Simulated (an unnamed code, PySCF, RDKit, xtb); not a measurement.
# Which structure has the formula C2H6ClGa?, part 2 of 2

Only the formula C2H6ClGa is given. Aim: find the structure of lowest free energy at 400 K, then its properties.

xtb, the unnamed code and PySCF; isolated molecules. The steps go on from the part before.

### 11 c953 at CCSD(T)/def2-SVP

input.yaml

```yaml
crystal:
  periodic: [false, false, false]
  atoms:
    - {symbol: C, position_ang: [0.749956, 0.490414, -0.420006]}
    - {symbol: C, position_ang: [0.776309, -1.034349, -0.552669]}
    - {symbol: Cl, position_ang: [-1.546896, -0.296676, 2.124943]}
    - {symbol: Ga, position_ang: [-0.430962, 1.202044, 0.996175]}
    - {symbol: H, position_ang: [0.428388, 0.970272, -1.362415]}
    - {symbol: H, position_ang: [-0.704622, 2.677222, 1.447559]}
    - {symbol: H, position_ang: [1.758758, 0.894864, -0.219629]}
    - {symbol: H, position_ang: [1.118123, -1.517327, 0.375953]}
    - {symbol: H, position_ang: [-0.223660, -1.440812, -0.769759]}
    - {symbol: H, position_ang: [1.450925, -1.356512, -1.363690]}
basis:
  gaussian:
    orbitals: def2-SVP
correlation:
  method: ccsd_t
  frozen_orbitals: {Cl: 5, Ga: 9, H: 0, C: 1}
```

Launch:

```sh
$ dft run input.yaml --threads 2 --pin off --max-ram 4350MiB --events-out events.jsonl --progress --plain --runs-dir runs
```

What it wrote, shortened:

```text
Warning: RAYON_NUM_THREADS=2 ignored (pool sized by the plan → 2); use --threads N
Functional definition: HF
  name "HF"
[...]
1087 factors; integrals over basis functions are off by at most 1.2e-3 eV
[...]
mean field -66983.12258155 eV, -2461.5843520809 hartree, gradient 2.6e-6 eV, S^2 0.000000; 0 other end points of the search recorded, 0 dependent functions left out
16 core orbitals not correlated: weight in the atoms' cores, before any rotation towards them, 1.000 or more for the frozen orbitals, at most 0.000 for the correlated occupied ones
reference -66983.12258155 eV, -2461.5843520809 hartree; 17, 17 occupied and 75, 75 virtual orbitals, 1087 factors
second order -17.28997943 eV of doubles, -0.00000000 eV of singles
cycle   1  -17.70696086 eV  change   -4.2e-1 eV  update   9.7e-2
[...]
cycle   9  -18.31059747 eV  change    5.9e-6 eV  update   1.2e-5
perturbative correction -0.53072160 eV, -0.0195036592 hartree
Total energy: -67001.96390063 eV, -2462.2767577858 hartree
```

Wall time 10 s (2 threads of Arm Neoverse V1, shared host).

### 12 Free energies and the winner

Energies in kcal/mol from c762a; G adds the thermal terms to the CCSD(T)/def2-SVP + MP2/def2-TZVPP - MP2/def2-SVP energy.

```csv
label,SMILES,spin,B3LYP-D3(BJ)/def2-SVP,HF/def2-SVP,MP2/def2-SVP,CCSD(T)/def2-SVP + MP2/def2-TZVPP - MP2/def2-SVP,G,share at equilibrium,T1
c762a,[CH3][Ga]([CH3])[Cl],singlet,0.0,0.0,0.0,0.0,0.0,100.0 %,0.010
c953,C[CH2][GaH][Cl],singlet,9.9,10.1,10.8,12.7,13.6,< 0.1 %,0.010
c172,[CH3][CH]([Cl])[GaH2] ‡,singlet,54.3,59.8,57.9,57.0,56.8,< 0.1 %,0.011
```

‡ marks the bonded skeleton alone, with all bonds drawn single: no Lewis structure was assigned that passes a check against the bond lengths.

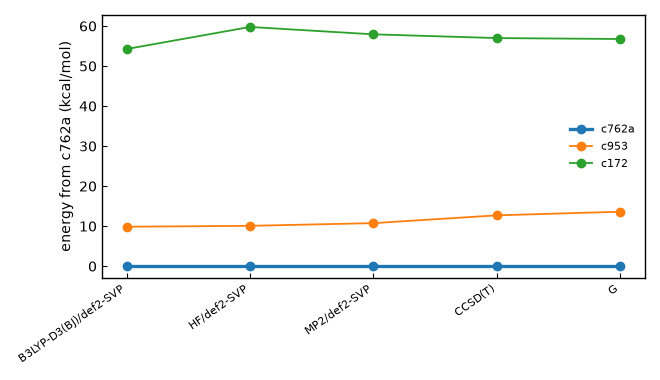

The finalists at each level, measured from c762a.

Lowest found: c762a, `[CH3][Ga]([CH3])[Cl]`, a singlet of point group C2v. Bond lengths: C1–Ga4 1.968 Å, C2–Ga4 1.968 Å, Cl3–Ga4 2.192 Å, C1–H5 1.102 Å, C1–H6 1.100 Å, C1–H7 1.102 Å, C2–H8 1.102 Å, C2–H9 1.102 Å, C2–H10 1.100 Å. Some angles: C1–Ga4–C2 132.4°, C1–Ga4–Cl3 113.8°, C2–Ga4–Cl3 113.8°, Ga4–C1–H5 109.4°, Ga4–C1–H6 112.3°, Ga4–C1–H7 109.4°, Ga4–C2–H8 109.4°, Ga4–C2–H9 109.4°, Ga4–C2–H10 112.3°, H5–C1–H6 109.1°.

```xyz
10

C    -1.5409   -0.4550    1.4158
C    -0.3969   -2.6714   -1.1824
Cl   -2.3457    0.1231   -1.9286
Ga   -1.3353   -1.1144   -0.4275
H    -1.1406    0.5690    1.4846
H    -1.0241   -1.0937    2.1472
H    -2.6118   -0.4090    1.6702
H    -1.1156   -3.3015   -1.7302
H     0.3590   -2.3269   -1.9060
H     0.0960   -3.2770   -0.4077
```

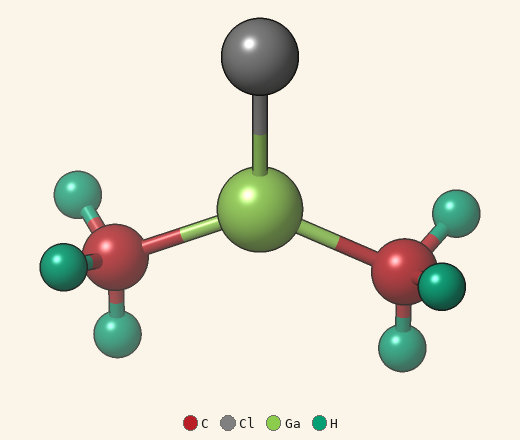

The lowest structure found, seen from a chosen angle (carbon red, chlorine grey, gallium green, hydrogen teal).

### 13 Density, orbitals and dipole (PBE0/def2-TZVPD)

input.yaml

```yaml
crystal:
  periodic: [false, false, false]
  atoms:
    - symbol: C
      position_ang: [-1.540881, -0.455036, 1.415797]
    - symbol: C
      position_ang: [-0.396892, -2.671352, -1.182413]
    - symbol: Cl
      position_ang: [-2.345714, 0.123061, -1.928592]
    - symbol: Ga
      position_ang: [-1.335306, -1.114387, -0.427470]
    - symbol: H
      position_ang: [-1.140637, 0.569016, 1.484608]
    - symbol: H
      position_ang: [-1.024082, -1.093746, 2.147246]
    - symbol: H
      position_ang: [-2.611760, -0.408954, 1.670244]
    - symbol: H
      position_ang: [-1.115561, -3.301472, -1.730185]
    - symbol: H
      position_ang: [0.359039, -2.326883, -1.906010]
    - symbol: H
      position_ang: [0.096034, -3.277034, -0.407661]
basis:
  gaussian:
    orbitals: def2-TZVPD
hamiltonian:
  xc: {name: PBE0}
output: {forces: true, orbitals: {seedname: orbitals}}
```

Launch:

```sh
$ dft run input.yaml --threads 2 --pin off --max-ram 4350MiB --events-out events.jsonl --progress --plain --runs-dir runs
```

What it wrote, shortened:

```text
Warning: RAYON_NUM_THREADS=2 ignored (pool sized by the plan → 2); use --threads N
Functional definition: PBE0
  name "PBE0"
[...]
1386 factors; their error is unknown
[...]
mean field -67062.10795694 eV, -2464.4870110882 hartree, gradient 2.0e-5 eV, S^2 0.000000; 0 other end points of the search recorded, 0 dependent functions left out
[...]
reference -67062.10800427 eV, -2464.4870128276 hartree; 33, 33 occupied and 195, 195 virtual orbitals, 1386 factors
Total energy: -67062.10800427 eV, -2464.4870128276 hartree
Atom 0 at    -1.540881    -0.455036     1.415797 Å, force    -0.033356     0.068925     0.101423 eV/Å
Atom 1 at    -0.396892    -2.671352    -1.182413 Å, force     0.047654    -0.086497    -0.079607 eV/Å
Atom 2 at    -2.345714     0.123061    -1.928592 Å, force     0.109356    -0.133575     0.162849 eV/Å
Atom 3 at    -1.335306    -1.114387    -0.427470 Å, force    -0.014767     0.016867    -0.022118 eV/Å
Atom 4 at    -1.140637     0.569016     1.484608 Å, force    -0.114976    -0.283666    -0.011758 eV/Å
Atom 5 at    -1.024082    -1.093746     2.147246 Å, force    -0.145950     0.178968    -0.216013 eV/Å
Atom 6 at    -2.611760    -0.408954     1.670244 Å, force     0.299560    -0.008068    -0.064299 eV/Å
Atom 7 at    -1.115561    -3.301472    -1.730185 Å, force     0.206011     0.171652     0.148789 eV/Å
Atom 8 at     0.359039    -2.326883    -1.906010 Å, force    -0.209520    -0.103514     0.198215 eV/Å
Atom 9 at     0.096034    -3.277034    -0.407661 Å, force    -0.144012     0.178909    -0.217482 eV/Å
Dipole moment:     0.281625    -0.344761     0.418419 e Å
```

It took 9 s on 2 threads of Arm Neoverse V1, shared host; peak memory 0.69 GiB.

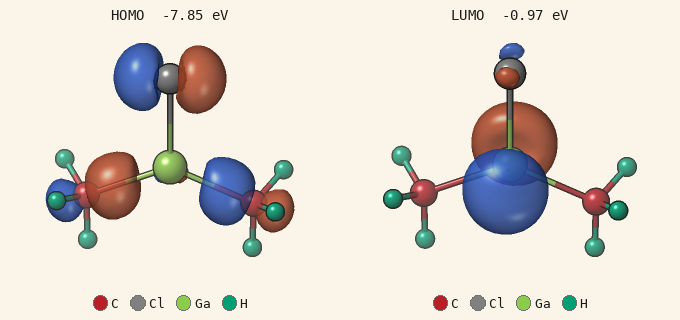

Frontier orbitals of this run, surfaces at ±0.2 Å^-3/2.

### 14 Frequencies after a tight-binding relaxation (GFN2-xTB)

start.xyz

```xyz
10
c762a
C     -1.540881    -0.455036     1.415797
C     -0.396892    -2.671352    -1.182413
Cl    -2.345714     0.123061    -1.928592
Ga    -1.335306    -1.114387    -0.427470
H     -1.140637     0.569016     1.484608
H     -1.024082    -1.093746     2.147246
H     -2.611760    -0.408954     1.670244
H     -1.115561    -3.301472    -1.730185
H      0.359039    -2.326883    -1.906010
H      0.096034    -3.277034    -0.407661
```

Launch:

```sh
$ xtb start.xyz --gfn 2 --ohess tight
```

What it wrote, shortened:

```text
* xtb version 6.7.1
[...]
          :  # basis functions                  34          :
[...]
          :  # electrons                        24          :
[...]
          :  Hamiltonian                  GFN2-xTB          :
[...]
          :  net charge                          0          :
          :  unpaired electrons                  0          :
[...]
   *** convergence criteria satisfied after 12 iterations ***
[...]
   *** GEOMETRY OPTIMIZATION CONVERGED AFTER 7 ITERATIONS ***
[...]
   *** convergence criteria satisfied after 3 iterations ***
[...]
         ::                     SUMMARY                     ::
         :::::::::::::::::::::::::::::::::::::::::::::::::::::
         :: total energy             -13.127055363273 Eh    ::
         :: gradient norm              0.000106835273 Eh/a0 ::
         :: HOMO-LUMO gap              4.356663254394 eV    ::
         ::.................................................::
         :: SCC energy               -13.238615937194 Eh    ::
         :: -> isotropic ES            0.015719437631 Eh    ::
         :: -> anisotropic ES          0.000243220587 Eh    ::
         :: -> anisotropic XC          0.004062939333 Eh    ::
         :: -> dispersion             -0.004917394367 Eh    ::
         :: repulsion energy           0.111560573921 Eh    ::
         :: add. restraining           0.000000000000 Eh    ::
         :: total charge              -0.000000000000 e     ::
         :::::::::::::::::::::::::::::::::::::::::::::::::::::
[...]
        12        2.0000           -0.3962867             -10.7835 (HOMO)
        13                         -0.2361824              -6.4269 (LUMO)
[...]
molecular dipole:
                 x           y           z       tot (Debye)
 q only:        0.436      -0.534       0.648
   full:        0.528      -0.644       0.782       2.904
molecular quadrupole (traceless):
[...]
          | TOTAL ENERGY              -13.127055363328 Eh   |
          | TOTAL ENTHALPY            -13.049162311769 Eh   |
          | TOTAL FREE ENERGY         -13.091499951669 Eh   |
          | GRADIENT NORM               0.000106544099 Eh/α |
[...]
```

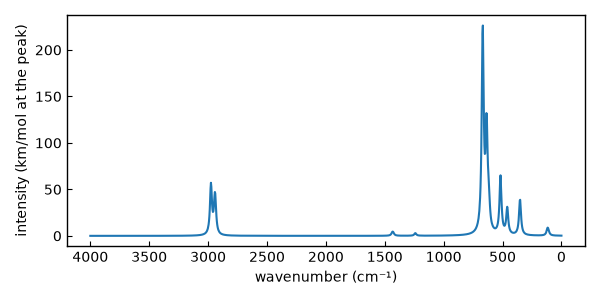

Harmonic infrared spectrum, unscaled, lines broadened by 10 cm⁻¹.

### 15 Electronic excitations (TD-PBE0/def2-SVPD)

An in-house driver calls PySCF's response routines at TD-PBE0/def2-SVPD; it has no typed input.

What it wrote:

```text
coarse grid: 38928 points
cycle   1  E = -2463.9263355161  dE = -5.191e-01  |g| = 6.450e-01  |ddm| = 3.588e+00
cycle   2  E = -2463.8862370044  dE =  4.010e-02  |g| = 8.296e-01  |ddm| = 1.689e+00
cycle   3  E = -2464.0057980199  dE = -1.196e-01  |g| = 4.343e-02  |ddm| = 9.861e-01
cycle   4  E = -2464.0061102398  dE = -3.122e-04  |g| = 1.508e-02  |ddm| = 6.356e-02
cycle   5  E = -2464.0061590454  dE = -4.881e-05  |g| = 3.166e-03  |ddm| = 1.997e-02
cycle   6  E = -2464.0061619437  dE = -2.898e-06  |g| = 5.087e-04  |ddm| = 5.343e-03
final grid: 79688 points
cycle   7  E = -2464.0061707760  dE = -4.095e-09  |g| = 5.712e-04  |ddm| = 2.503e-03
cycle   8  E = -2464.0061707416  dE =  3.436e-08  |g| = 6.802e-04  |ddm| = 1.600e-03
cycle   9  E = -2464.0061708524  dE = -1.108e-07  |g| = 2.982e-05  |ddm| = 8.471e-04
cycle  10  E = -2464.0061708526  dE = -2.187e-10  |g| = 2.477e-06  |ddm| = 3.761e-05
converged SCF energy = -2464.0061708526

Static polarisability (au): isotropic 68.211, principal 52.925 74.969 76.740

Singlet excitations
state   eV       nm        f      main configurations
  1   5.4434    227.8   0.00000   H->L 0.99
  2   6.5492    189.3   0.18685   H->L+1 0.98
  3   6.6096    187.6   0.00000   H-2->L 0.99
  4   6.6799    185.6   0.03101   H-1->L 0.95
  5   6.7348    184.1   0.00355   H-3->L 0.99
  6   7.2430    171.2   0.03946   H-1->L+1 0.94
  7   7.4296    166.9   0.01077   H-2->L+1 0.69, H->L+2 0.28
  8   7.7500    160.0   0.17124   H-3->L+1 0.95

Triplet excitations (Tamm-Dancoff, eV): 5.1861 5.9573 6.1025
```

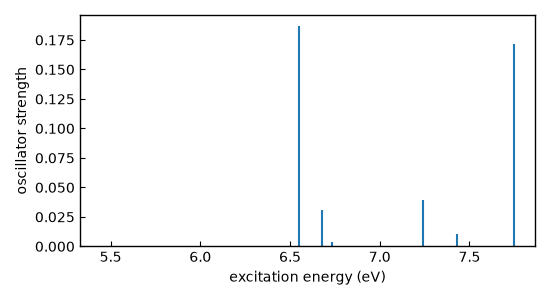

Vertical excitations as sticks.

The roots found:

```csv
excited state,energy (eV),strength
1,5.443,0.0000
2,6.549,0.1868
3,6.610,0.0000
4,6.680,0.0310
5,6.735,0.0036
6,7.243,0.0395
7,7.430,0.0108
8,7.750,0.1712
```

### 16 NMR shieldings (GIAO PBE0/pcSseg-1)

An in-house driver calls PySCF's response routines at GIAO PBE0/pcSseg-1; it has no typed input.

What it wrote:

```text
coarse grid: 38928 points
cycle   1  E = -2464.0852335460  dE = -5.276e-01  |g| = 1.068e+00  |ddm| = 2.822e+00
cycle   2  E = -2464.0034759027  dE =  8.176e-02  |g| = 1.300e+00  |ddm| = 1.373e+00
cycle   3  E = -2464.2099916724  dE = -2.065e-01  |g| = 7.411e-02  |ddm| = 8.609e-01
cycle   4  E = -2464.2104981900  dE = -5.065e-04  |g| = 3.195e-02  |ddm| = 7.116e-02
cycle   5  E = -2464.2107479231  dE = -2.497e-04  |g| = 4.032e-03  |ddm| = 2.687e-02
cycle   6  E = -2464.2107520513  dE = -4.128e-06  |g| = 1.600e-03  |ddm| = 6.175e-03
final grid: 79688 points
cycle   7  E = -2464.2107814145  dE =  2.902e-08  |g| = 1.666e-03  |ddm| = 3.396e-03
cycle   8  E = -2464.2107812276  dE =  1.869e-07  |g| = 1.898e-03  |ddm| = 3.512e-03
cycle   9  E = -2464.2107820245  dE = -7.968e-07  |g| = 1.519e-04  |ddm| = 1.819e-03
cycle  10  E = -2464.2107820294  dE = -4.908e-09  |g| = 7.885e-06  |ddm| = 1.189e-04
cycle  11  E = -2464.2107820294  dE = -1.091e-11  |g| = 2.381e-06  |ddm| = 9.898e-06
converged SCF energy = -2464.2107820294

GIAO shielding tensors (ppm)
atom      isotropic    diamagn.    paramagn.     s11        s22        s33       span
  0 C      182.485     254.661     -72.177    170.324    181.101    196.028     25.704
  1 C      182.478     254.337     -71.859    170.313    181.091    196.030     25.717
  2 Cl     840.034    1149.661    -309.627    583.016    931.270   1005.815    422.799
  3 Ga    1128.793    2638.990   -1510.197    824.074   1109.628   1452.676    628.602
  4 H       30.803      32.058      -1.255     25.965     28.356     38.088     12.123
  5 H       30.872      30.540       0.332     25.757     28.187     38.672     12.915
  6 H       30.803      27.832       2.972     25.968     28.355     38.088     12.120
  7 H       30.802      26.646       4.156     25.959     28.362     38.083     12.124
  8 H       30.805      30.875      -0.071     25.975     28.349     38.090     12.115
  9 H       30.873      30.227       0.646     25.757     28.188     38.673     12.916
```

Isotropic shieldings, averaged over atoms that the bond graph makes equivalent (absolute, not shifts):

```csv
atoms,shielding (ppm)
"C1, C2",182.5
Cl3,840.0
Ga4,1128.8
"H5, H6, H7, H8, H9, H10",30.83
```

### 17 The cation at the same geometry (PBE0/def2-TZVPD)

input.yaml

```yaml
crystal:
  periodic: [false, false, false]
  atoms:
    - {symbol: C, position_ang: [-1.540881, -0.455036, 1.415797]}
    - {symbol: C, position_ang: [-0.396892, -2.671352, -1.182413]}
    - {symbol: Cl, position_ang: [-2.345714, 0.123061, -1.928592]}
    - {symbol: Ga, position_ang: [-1.335306, -1.114387, -0.427470]}
    - {symbol: H, position_ang: [-1.140637, 0.569016, 1.484608]}
    - {symbol: H, position_ang: [-1.024082, -1.093746, 2.147246]}
    - {symbol: H, position_ang: [-2.611760, -0.408954, 1.670244]}
    - {symbol: H, position_ang: [-1.115561, -3.301472, -1.730185]}
    - {symbol: H, position_ang: [0.359039, -2.326883, -1.906010]}
    - {symbol: H, position_ang: [0.096034, -3.277034, -0.407661]}
basis:
  gaussian:
    orbitals: def2-TZVPD
total_charge: 1
magnetization:
  spin_polarized: true
  initial_magnetization: 1
hamiltonian:
  xc: {name: PBE0}
```

Launch:

```sh
$ dft run input.yaml --threads 2 --pin off --max-ram 4350MiB --events-out events.jsonl --progress --plain --runs-dir runs
```

What it wrote:

```text
Warning: RAYON_NUM_THREADS=2 ignored (pool sized by the plan → 2); use --threads N
Functional definition: PBE0
  name "PBE0"
  parameter a = 0.25
  parameter kappa = 0.804
  parameter beta = 0.06672455060314922
  exchange = (1 - a)*pbe_x(kappa = kappa, mu = beta*pi^2/3) + a*exact_x
  correlation = pbe_c(beta = beta)
1386 factors; their error is unknown
mean field evaluation 1: about -67034.2425 eV, gradient 6.2e1 eV
mean field evaluation 2: about -67016.1251 eV, gradient 7.9e1 eV
mean field evaluation 4: about -67050.6871 eV, gradient 1.6e1 eV
mean field evaluation 8: about -67052.1424 eV, gradient 5.6e-1 eV
mean field evaluation 16: about -67052.3275 eV, gradient 1.7e-3 eV
mean field evaluation 32: about -67051.3026 eV, gradient 6.5e0 eV
mean field -67052.32750324 eV, -2464.1275860441 hartree, gradient 2.0e-5 eV, S^2 0.760573; 4 other end points of the search recorded, 0 dependent functions left out
reference -67052.32754288 eV, -2464.1275875010 hartree; 33, 32 occupied and 195, 196 virtual orbitals, 1386 factors
Total energy: -67052.32754288 eV, -2464.1275875010 hartree
```

Wall time 20 s (2 threads of Arm Neoverse V1, shared host); peak memory 0.85 GiB.

Difference from the parent: 9.78 eV.

### 18 The anion at the same geometry (PBE0/def2-TZVPD)

Edit input.yaml of step 17 so:

```diff
@@ -14,9 +14,6 @@
 basis:
-  gaussian:
-    orbitals: def2-TZVPD
-total_charge: 1
-magnetization:
-  spin_polarized: true
-  initial_magnetization: 1
-hamiltonian:
-  xc: {name: PBE0}
+  gaussian: {orbitals: def2-TZVPD}
+total_charge: -1
+magnetization: {spin_polarized: true, initial_magnetization: 1}
+hamiltonian: {xc: pbe0}
+scf: {lower_state_search: "off"}
```

Launch:

```sh
$ dft run input.yaml --threads 2 --pin off --max-ram 4350MiB --events-out events.jsonl --progress --plain --runs-dir runs
```

What it wrote, shortened:

```text
Warning: RAYON_NUM_THREADS=2 ignored (pool sized by the plan → 2); use --threads N
Functional definition: PBE0
  name "PBE0"
[...]
1386 factors; their error is unknown
[...]
mean field -67061.57546456 eV, -2464.4674423541 hartree, gradient 4.7e-6 eV, S^2 0.751103; 0 other end points of the search recorded, 0 dependent functions left out
reference -67061.57550640 eV, -2464.4674438916 hartree; 34, 33 occupied and 194, 195 virtual orbitals, 1386 factors
Total energy: -67061.57550640 eV, -2464.4674438916 hartree
Checks for a lower state left out: stability, starts, cluster_reference, orbital_swaps, neighbouring_geometries, increment
```

It took 17 s on 2 threads of Arm Neoverse V1, shared host; peak memory 0.86 GiB.

Parent less the species with the added electron: -0.53 eV. The extra electron isn't bound at this geometry, so the number measures the basis, not the molecule.

### 19 The triplet at the same geometry (PBE0/def2-TZVPD)

Edit input.yaml of step 18 so:

```diff
@@ -15,5 +15,3 @@
   gaussian: {orbitals: def2-TZVPD}
-total_charge: -1
-magnetization: {spin_polarized: true, initial_magnetization: 1}
-hamiltonian: {xc: pbe0}
-scf: {lower_state_search: "off"}
+magnetization: {spin_polarized: true, initial_magnetization: 2}
+hamiltonian: {xc: {name: PBE0}}
```

Launch:

```sh
$ dft run input.yaml --threads 2 --pin off --max-ram 4350MiB --events-out events.jsonl --progress --plain --runs-dir runs
```

What it wrote:

```text
Warning: RAYON_NUM_THREADS=2 ignored (pool sized by the plan → 2); use --threads N
Functional definition: PBE0
  name "PBE0"
  parameter a = 0.25
  parameter kappa = 0.804
  parameter beta = 0.06672455060314922
  exchange = (1 - a)*pbe_x(kappa = kappa, mu = beta*pi^2/3) + a*exact_x
  correlation = pbe_c(beta = beta)
1386 factors; their error is unknown
mean field evaluation 1: about -67040.5256 eV, gradient 5.6e1 eV
mean field evaluation 2: about -67014.5639 eV, gradient 8.1e1 eV
mean field evaluation 4: about -67055.0948 eV, gradient 1.8e1 eV
mean field evaluation 8: about -67056.7944 eV, gradient 6.4e-1 eV
mean field evaluation 16: about -67056.9798 eV, gradient 1.7e-3 eV
mean field evaluation 32: about -67056.9504 eV, gradient 2.1e0 eV
mean field -67056.97983748 eV, -2464.2985561740 hartree, gradient 5.4e-5 eV, S^2 2.006469; 4 other end points of the search recorded, 0 dependent functions left out
reference -67056.97988752 eV, -2464.2985580127 hartree; 34, 32 occupied and 194, 196 virtual orbitals, 1386 factors
Total energy: -67056.97988752 eV, -2464.2985580127 hartree
```

Run time: 21 s. Hardware: 2 threads of Arm Neoverse V1, shared host; peak memory 0.86 GiB.

It lies 5.13 eV above the singlet.

### 20 Results

The summary covers parts 1 to 2.

```
                                                        quantity                                                                    value
                                          lowest structure found                                       [CH3][Ga]([CH3])[Cl], singlet, C2v
                                                   next finalist                      C[CH2][GaH][Cl], singlet, 13.6 kcal/mol higher in G
                       share at equilibrium, among the finalists                                                                  100.0 %
                                                          funnel  21 starts, 16 minima at GFN2-xTB, 8 screening runs, 3 relaxed, 3 ranked
harmonic wavenumbers, lowest and highest (B3LYP-D3(BJ)/def2-SVP)                                                         32 and 3143 cm⁻¹
                             rotational constants, same geometry                                            0.1536, 0.09578, 0.06034 cm⁻¹
                                 dipole moment (PBE0/def2-TZVPD)                                                                   2.93 D
                                   HOMO energy (PBE0/def2-TZVPD)                                                                 -7.85 eV
                                   LUMO energy (PBE0/def2-TZVPD)                                                                 -0.97 eV
                                 HOMO–LUMO gap (PBE0/def2-TZVPD)                                                                  6.89 eV
                           lowest excitation (TD-PBE0/def2-SVPD)                                                      5.44 eV (f = 0.000)
                    strongest of the states computed, same level                                                      6.55 eV (f = 0.187)
             lowest triplet excitation, same level, Tamm-Dancoff                                                                  5.19 eV
                                      vertical ionisation energy                                                                  9.78 eV
                                      vertical electron affinity                       -0.53 eV (unbound: the value depends on the basis)
                                   vertical triplet less singlet                                                                 +5.13 eV
```

**Reading.** The search ends on `[CH3][Ga]([CH3])[Cl]`. The margin of 13.6 kcal/mol over the next finalist is beyond the usual error of the last level; it says nothing of structures that weren't ranked. B3LYP-D3(BJ)/def2-SVP, HF/def2-SVP and MP2/def2-SVP already put its bonding pattern lowest among the structures in one piece. A loose complex, c356a, lay +3.6 kcal/mol from the best structure in one piece at the screening level; it was neither relaxed nor ranked, and may be the true minimum. The search is not exhaustive (a finite list of starts, one conformer a finalist), so a lower isomer can't be ruled out. Patterns outside the rules of the enumeration were met only by chance.
